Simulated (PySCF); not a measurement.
# Saddle-point search, with input and output: C$_{6}$H$_{10}$Sn

System: C$_{6}$H$_{10}$Sn.
Method: PBE0-D3(BJ)/def2-SVP saddle search from the GFN2-xTB point and Hessian, gas phase (PySCF 2.14.0).

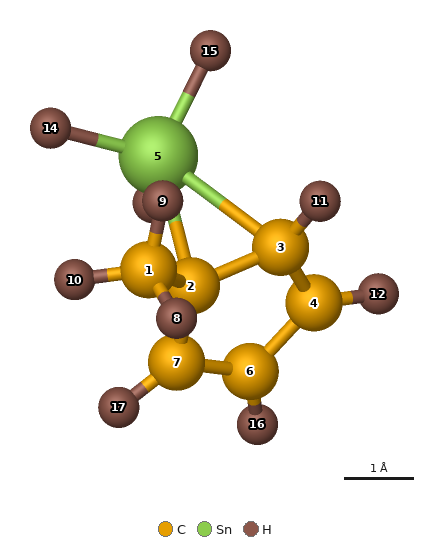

**Figure 1.** The structure as given in the input (ball-and-stick view, seen at a tilt; atoms are numbered from 1 in the order of the input). Sticks mark near contacts. Bond lengths as drawn: C–C 1.39 to 1.49 Å, C–H 1.07 to 1.09 Å, C–Sn 2.44 to 2.46 Å and H–Sn 1.68 to 1.72 Å.

### Summary

```json
{"quantity": "outcome", "value": "converged"}
{"quantity": "total energy", "value": "−448.453454 hartree"}
{"quantity": "hardware", "value": "1 CPU thread, shared host"}
{"quantity": "wall time", "value": "2.9 min"}
{"quantity": "peak memory", "value": "0.68 GiB"}
```

### The input
```
{"job": {"xc": "PBE0", "basis": "def2-SVP", "kind": "refine"}, "charge": 0, "multiplicity": 1}
C     -0.826398     1.631805     0.949466
C      0.018434     0.619531     0.252948
C     -0.146648     0.230081    -1.163798
C      1.068716    -0.295072    -1.590253
Sn    -1.151462    -1.521045     0.236840
C      1.955591    -0.278917    -0.517610
C      1.334372     0.278995     0.591780
H     -0.433237     2.629084     0.748234
H     -1.856796     1.598660     0.597052
H     -0.818063     1.475002     2.026655
H     -0.930688     0.612350    -1.794654
H      1.280839    -0.651493    -2.581438
H      0.091654    -2.656728     0.290778
H     -1.954405    -1.420708     1.756549
H     -2.394045    -2.094981    -0.799312
H      2.972779    -0.627843    -0.549578
H      1.789358     0.471279     1.546339
```

The first line tells a small driver script what to run in PySCF; the rest is the geometry in Å.

Launched with:
```bash
OMP_NUM_THREADS=1 python <driver script> task.json out
```

### What the program printed
```
step      E/eV     max force
  0    -12202.92424   0.7353
  1    -12203.01144   0.3409
  2    -12203.03517   0.1829
  3    -12203.03038   0.2467
  4    -12203.03186   0.1837
  5    -12203.03937   0.0682
  6    -12203.03921   0.0616
  7    -12203.04000   0.0197
  8    -12203.03999   0.0259
  9    -12203.04005   0.0136
```

### Trajectory as extended XYZ (Å, eV, eV/Å), 10 frames, from step=0 to step=9
```
17
Properties=species:S:1:pos:R:3:forces:R:3 step=0 energy=-12202.92424
C    -0.8264    1.6318    0.9495    0.0700  -0.2420  -0.0960
C     0.0184    0.6195    0.2529   -0.5030  -0.0520  -0.3110
C    -0.1466    0.2301   -1.1638   -0.2620   0.1520   0.6700
C     1.0687   -0.2951   -1.5903    0.2120  -0.2100  -0.2250
Sn   -1.1515   -1.5210    0.2368   -0.0180   0.0310  -0.0270
C     1.9556   -0.2789   -0.5176    0.2600   0.1480  -0.0940
C     1.3344    0.2790    0.5918    0.0950  -0.0650   0.1490
H    -0.4332    2.6291    0.7482    0.0830   0.4000  -0.0470
H    -1.8568    1.5987    0.5971   -0.4000   0.0660  -0.0290
H    -0.8181    1.4750    2.0267   -0.0670   0.0070   0.4050
H    -0.9307    0.6124   -1.7947   -0.5370   0.0750  -0.3340
H     1.2808   -0.6515   -2.5814    0.0890  -0.2720  -0.5210
H     0.0917   -2.6567    0.2908    0.3280  -0.1300  -0.0110
H    -1.9544   -1.4207    1.7565    0.0150   0.2320   0.1320
H    -2.3940   -2.0950   -0.7993   -0.1040   0.1220  -0.2370
H     2.9728   -0.6278   -0.5496    0.5160  -0.2630   0.0060
H     1.7894    0.4713    1.5463    0.2220   0.0010   0.5700
17
Properties=species:S:1:pos:R:3:forces:R:3 step=1 energy=-12203.01144
C    -0.8440    1.6127    0.9550   -0.0060  -0.1090  -0.0460
C     0.0117    0.6097    0.2492   -0.2100   0.0160  -0.1580
C    -0.1466    0.2212   -1.1643   -0.1540   0.1420   0.2690
C     1.0771   -0.3039   -1.5946    0.0860  -0.0950  -0.1730
Sn   -1.1306   -1.5170    0.2365   -0.1040  -0.0320   0.0030
C     1.9679   -0.2764   -0.5194    0.2040   0.0410  -0.0440
C     1.3365    0.2726    0.5939    0.0460   0.0100   0.1330
H    -0.4857    2.6252    0.7310    0.0280   0.1840  -0.0190
H    -1.8909    1.5535    0.6358   -0.1770   0.0340   0.0090
H    -0.8059    1.4734    2.0400   -0.0370   0.0080   0.1900
H    -0.9502    0.5778   -1.8003   -0.2670  -0.0070  -0.1420
H     1.2858   -0.6750   -2.5890    0.0400  -0.1590  -0.2620
H     0.1288   -2.6567    0.2719    0.0790  -0.0210   0.0000
H    -1.9223   -1.3268    1.7659    0.0660   0.0750  -0.0160
H    -2.4029   -2.0005   -0.8309    0.0380   0.0690  -0.0460
H     2.9874   -0.6412   -0.5440    0.2620  -0.1350   0.0060
H     1.7839    0.4512    1.5633    0.1060  -0.0210   0.2950
17
Properties=species:S:1:pos:R:3:forces:R:3 step=2 energy=-12203.03517
C    -0.8654    1.5932    0.9626   -0.0130   0.0230  -0.0410
C     0.0171    0.6196    0.2368   -0.1290   0.0280  -0.0630
C    -0.1361    0.2254   -1.1755   -0.1190   0.0710   0.0690
C     1.0920   -0.3084   -1.6035    0.0410  -0.0600  -0.0830
Sn   -1.1196   -1.4954    0.2315    0.0330   0.0780  -0.0310
C     1.9847   -0.2723   -0.5232    0.0660  -0.0060  -0.0090
C     1.3451    0.2800    0.5906    0.0440  -0.0050   0.0810
H    -0.5594    2.6277    0.7309   -0.0090  -0.0200   0.0200
H    -1.9264    1.4949    0.6798    0.0390   0.0140   0.0150
H    -0.7941    1.4553    2.0512   -0.0170   0.0230   0.0200
H    -0.9663    0.5363   -1.8133   -0.0170   0.0050  -0.0060
H     1.2926   -0.7157   -2.5925    0.0120  -0.0210  -0.0510
H     0.1114   -2.6538    0.2637    0.1460  -0.1100  -0.0070
H    -1.8633   -1.2464    1.7591   -0.0640   0.0260   0.1360
H    -2.3937   -1.9082   -0.8404   -0.1080  -0.0270  -0.1040
H     3.0019   -0.6609   -0.5359    0.0670  -0.0290   0.0010
H     1.7797    0.4287    1.5780    0.0260   0.0100   0.0540
17
Properties=species:S:1:pos:R:3:forces:R:3 step=3 energy=-12203.03038
C    -0.8805    1.5927    0.9544    0.0710   0.0020  -0.0320
C     0.0233    0.6377    0.2274   -0.0870  -0.0280   0.0330
C    -0.1278    0.2258   -1.1789   -0.0100  -0.0380   0.0330
C     1.1037   -0.3196   -1.5984    0.0250  -0.0120  -0.0010
Sn   -1.1134   -1.4937    0.2251   -0.0940  -0.0690   0.0210
C     1.9919   -0.2762   -0.5133   -0.0070   0.0040  -0.0110
C     1.3471    0.2926    0.5946    0.0180  -0.0180  -0.0280
H    -0.5897    2.6354    0.7453    0.0140  -0.0030  -0.0140
H    -1.9345    1.4828    0.6589   -0.0340   0.0100  -0.0240
H    -0.8246    1.4429    2.0416    0.0050   0.0020   0.0440
H    -0.9538    0.5304   -1.8245   -0.0230   0.0260  -0.0120
H     1.3057   -0.7434   -2.5822   -0.0030   0.0140   0.0070
H     0.1224   -2.6827    0.1787   -0.1310   0.1210   0.0070
H    -1.7848   -1.2478    1.8166    0.0560  -0.0520  -0.1910
H    -2.4701   -1.8487   -0.8152    0.1960   0.0230   0.1480
H     3.0077   -0.6744   -0.5141   -0.0050   0.0060  -0.0030
H     1.7774    0.4461    1.5841    0.0080   0.0110   0.0250
17
Properties=species:S:1:pos:R:3:forces:R:3 step=4 energy=-12203.03186
C    -0.8761    1.6087    0.9483    0.0050  -0.0610   0.0520
C     0.0118    0.6293    0.2396    0.0750   0.0310  -0.0490
C    -0.1441    0.2117   -1.1647    0.0680   0.0830  -0.0390
C     1.0908   -0.3286   -1.5885   -0.0490   0.0270  -0.0360
Sn   -1.1100   -1.5015    0.2213    0.0790  -0.0050  -0.0150
C     1.9805   -0.2810   -0.5075    0.0420  -0.0150   0.0070
C     1.3381    0.2874    0.6018   -0.0170   0.0160   0.0280
H    -0.5380    2.6378    0.7554    0.0280   0.0660  -0.0290
H    -1.9208    1.5413    0.6137   -0.0730   0.0020  -0.0180
H    -0.8641    1.4551    2.0372    0.0100  -0.0120   0.0200
H    -0.9632    0.5349   -1.8118   -0.0130  -0.0150   0.0120
H     1.2916   -0.7470   -2.5749   -0.0030  -0.0050   0.0120
H     0.1334   -2.6488    0.1400    0.0750  -0.1020   0.0180
H    -1.7538   -1.3057    1.7990   -0.0870   0.0350   0.1580
H    -2.4463   -1.8679   -0.7873   -0.1300  -0.0440  -0.1090
H     2.9977   -0.6763   -0.5103   -0.0100   0.0090  -0.0050
H     1.7728    0.4508    1.5888   -0.0020  -0.0110  -0.0060
17
Properties=species:S:1:pos:R:3:forces:R:3 step=5 energy=-12203.03937
C    -0.8636    1.6109    0.9577    0.0070  -0.0050   0.0070
C     0.0121    0.6254    0.2409   -0.0190  -0.0150   0.0130
C    -0.1444    0.2268   -1.1679   -0.0590   0.0030  -0.0340
C     1.0834   -0.3146   -1.5983    0.0280  -0.0020  -0.0240
Sn   -1.1132   -1.5086    0.2289   -0.0090  -0.0180   0.0010
C     1.9788   -0.2772   -0.5179    0.0180  -0.0120  -0.0070
C     1.3403    0.2799    0.5974    0.0220   0.0030   0.0200
H    -0.5310    2.6383    0.7373   -0.0010   0.0180   0.0000
H    -1.9183    1.5376    0.6528   -0.0250  -0.0040  -0.0060
H    -0.8195    1.4731    2.0479    0.0030  -0.0070   0.0110
H    -0.9770    0.5377   -1.8052    0.0320  -0.0060   0.0220
H     1.2812   -0.7261   -2.5882   -0.0030   0.0010   0.0100
H     0.1519   -2.6531    0.2256   -0.0390   0.0300   0.0090
H    -1.8504   -1.2870    1.7810    0.0180   0.0000  -0.0450
H    -2.4034   -1.9234   -0.8482    0.0380   0.0110   0.0350
H     2.9963   -0.6709   -0.5296   -0.0080   0.0000   0.0000
H     1.7768    0.4312    1.5856   -0.0030   0.0010  -0.0110
17
Properties=species:S:1:pos:R:3:forces:R:3 step=6 energy=-12203.03921
C    -0.8671    1.5952    0.9617    0.0290  -0.0240   0.0000
C     0.0116    0.6168    0.2359    0.0390   0.0310  -0.0140
C    -0.1413    0.2256   -1.1765    0.0560   0.0160   0.0200
C     1.0883   -0.3107   -1.6075   -0.0300   0.0040   0.0070
Sn   -1.1132   -1.4975    0.2380   -0.0030  -0.0010   0.0140
C     1.9846   -0.2732   -0.5266   -0.0030  -0.0040   0.0050
C     1.3452    0.2785    0.5895   -0.0300   0.0010  -0.0090
H    -0.5386    2.6268    0.7593    0.0200   0.0330  -0.0200
H    -1.9204    1.5225    0.6543   -0.0480  -0.0010  -0.0160
H    -0.8264    1.4409    2.0495    0.0020  -0.0050   0.0240
H    -0.9728    0.5358   -1.8122   -0.0290  -0.0020  -0.0150
H     1.2870   -0.7197   -2.5977    0.0020  -0.0010  -0.0070
H     0.1343   -2.6521    0.2696    0.0290  -0.0200  -0.0030
H    -1.8673   -1.2415    1.7700   -0.0120  -0.0110   0.0290
H    -2.3882   -1.9137   -0.8440   -0.0330  -0.0140  -0.0290
H     3.0028   -0.6643   -0.5402    0.0050   0.0020   0.0000
H     1.7815    0.4308    1.5769    0.0060  -0.0050   0.0140
17
Properties=species:S:1:pos:R:3:forces:R:3 step=7 energy=-12203.04000
C    -0.8639    1.6036    0.9609    0.0010   0.0060  -0.0030
C     0.0123    0.6218    0.2377   -0.0140  -0.0060   0.0060
C    -0.1432    0.2297   -1.1735   -0.0180  -0.0040  -0.0070
C     1.0838   -0.3106   -1.6057    0.0060  -0.0030  -0.0020
Sn   -1.1133   -1.5030    0.2360   -0.0020   0.0000  -0.0020
C     1.9804   -0.2764   -0.5250    0.0040   0.0000   0.0010
C     1.3429    0.2772    0.5918    0.0120   0.0020   0.0040
H    -0.5276    2.6336    0.7563   -0.0010  -0.0020  -0.0010
H    -1.9179    1.5369    0.6493    0.0000  -0.0020  -0.0020
H    -0.8271    1.4508    2.0496    0.0030   0.0000   0.0050
H    -0.9774    0.5385   -1.8084    0.0080  -0.0010   0.0060
H     1.2811   -0.7195   -2.5965   -0.0010   0.0010   0.0030
H     0.1495   -2.6456    0.2661   -0.0090   0.0060  -0.0040
H    -1.8715   -1.2618    1.7720    0.0060  -0.0020  -0.0110
H    -2.3864   -1.9315   -0.8512    0.0120   0.0050   0.0100
H     2.9979   -0.6699   -0.5390   -0.0040   0.0010   0.0010
H     1.7804    0.4261    1.5798   -0.0030   0.0000  -0.0040
17
Properties=species:S:1:pos:R:3:forces:R:3 step=8 energy=-12203.03999
C    -0.8648    1.6071    0.9589   -0.0030  -0.0060   0.0020
C     0.0108    0.6222    0.2397    0.0140   0.0060  -0.0080
C    -0.1446    0.2271   -1.1710    0.0220   0.0040   0.0130
C     1.0839   -0.3127   -1.6019   -0.0060   0.0010  -0.0010
Sn   -1.1118   -1.5053    0.2324    0.0010   0.0050   0.0010
C     1.9796   -0.2769   -0.5210    0.0000   0.0010  -0.0020
C     1.3415    0.2787    0.5947   -0.0120  -0.0020  -0.0040
H    -0.5291    2.6358    0.7475    0.0000   0.0010  -0.0010
H    -1.9190    1.5382    0.6485   -0.0020  -0.0020   0.0030
H    -0.8260    1.4610    2.0487    0.0000  -0.0020   0.0000
H    -0.9760    0.5392   -1.8067   -0.0120   0.0000  -0.0090
H     1.2812   -0.7239   -2.5916    0.0020   0.0000  -0.0020
H     0.1477   -2.6494    0.2423    0.0100  -0.0080   0.0030
H    -1.8550   -1.2753    1.7751   -0.0070   0.0040   0.0120
H    -2.3934   -1.9242   -0.8449   -0.0110  -0.0020  -0.0100
H     2.9966   -0.6712   -0.5334    0.0020   0.0000  -0.0010
H     1.7781    0.4295    1.5826    0.0030   0.0000   0.0040
17
Properties=species:S:1:pos:R:3:forces:R:3 step=9 energy=-12203.04005
C    -0.8657    1.6038    0.9595   -0.0030   0.0030   0.0010
C     0.0130    0.6233    0.2379   -0.0060  -0.0070   0.0030
C    -0.1419    0.2276   -1.1724   -0.0110  -0.0010  -0.0080
C     1.0864   -0.3126   -1.6029    0.0020   0.0010   0.0020
Sn   -1.1138   -1.5027    0.2329    0.0070   0.0000  -0.0040
C     1.9818   -0.2762   -0.5219   -0.0010   0.0000   0.0010
C     1.3430    0.2794    0.5937    0.0060   0.0010   0.0010
H    -0.5369    2.6347    0.7472    0.0000  -0.0020   0.0000
H    -1.9209    1.5288    0.6535    0.0050   0.0010   0.0010
H    -0.8223    1.4573    2.0491    0.0010   0.0010  -0.0020
H    -0.9745    0.5369   -1.8092    0.0070   0.0010   0.0050
H     1.2845   -0.7235   -2.5926   -0.0010   0.0000  -0.0010
H     0.1429   -2.6514    0.2459    0.0000   0.0010   0.0000
H    -1.8565   -1.2676    1.7758   -0.0030   0.0020   0.0040
H    -2.3978   -1.9183   -0.8444    0.0000   0.0000  -0.0020
H     2.9992   -0.6697   -0.5338    0.0000   0.0000   0.0000
H     1.7794    0.4301    1.5818   -0.0010   0.0000  -0.0020
```

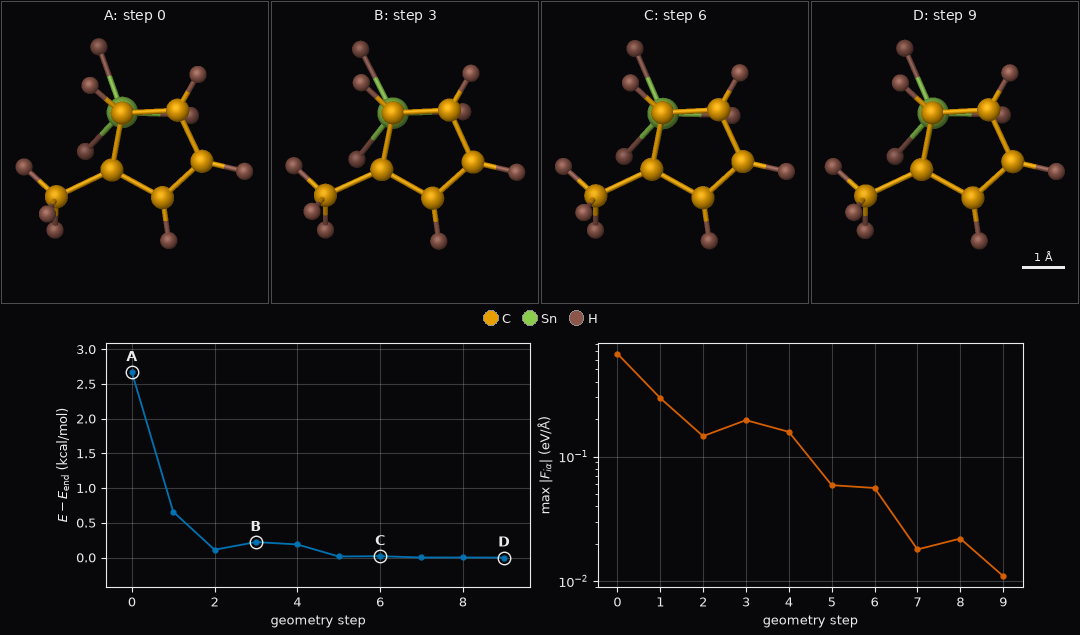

**Figure 2.** Frames of the saddle-point search (ball-and-stick view, seen at a tilt) above the curves, on which the letters mark them (steps are counted from 0).

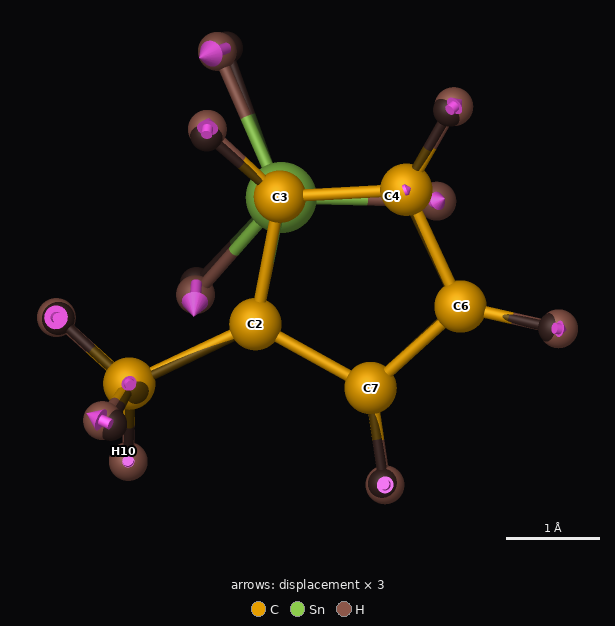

**Figure 3.** Start (faint) and end (solid) with the displacements as pink arrows, magnified 3 times (ball-and-stick view, seen at a tilt). The two geometries are laid on each other by the best rigid fit. The energy falls by 2.67 kcal/mol in 9 geometry steps. The largest force component goes from 0.67 to 0.011 eV/Å. The largest moves after the best rigid fit, 0.18 Å, are those of H14 and H15. Largest moves by element: H 0.18 Å, C 0.05 Å, Sn 0.04 Å. Among the contacts that change: C2–Sn5 2.439 → 2.406 Å, C3–Sn5 2.457 → 2.432 Å, C3–C4 1.391 → 1.409 Å, C2–C7 1.401 → 1.419 Å. Among the angles that change: C2–Sn5–H15 130.1° → 124.2°, C2–Sn5–H14 99.6° → 94.5°, C3–Sn5–H15 101.0° → 96.2°. (Atoms are counted from 1 in the order of the input.)

Hardware used: one thread of Arm Neoverse V2. The machine was shared with other jobs.
